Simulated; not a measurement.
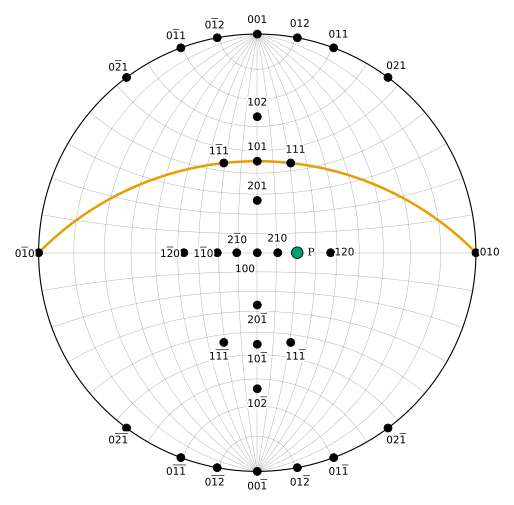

Stereographic projection of plane normals (upper hemisphere) centred on (1 0 0). Crystal: AcS, the input geometry of an electronic-structure calculation (not necessarily at equilibrium); the starting structure was generated, so it need not be a known form of this composition. Symmetry computed with spglib at a tolerance of 0.002 Å; standard conventional cell.

a = 4.259 Å, b = 11.256 Å, c = 4.197 Å, α = 90.00°, β = 90.00°, γ = 90.00°.

Question: Index the pole marked P.

Answer: P is (1 1 0), 20.7° from the centre.

Question: Which zone does the coloured great circle trace?

Answer: The zone [1 0 −1]: its poles satisfy h − l = 0.

Question: What is the angle between the normals of (1 −1 1) and (1 0 0), and what are their d_hkl = 1/|g|?

Answer: 47.3°; d = 2.889 Å and 4.259 Å.

The PBEsol single point behind this (4 atoms in its input) needed 6.4 s (wall time) on 4 threads (processor not recorded). The program was a development build.
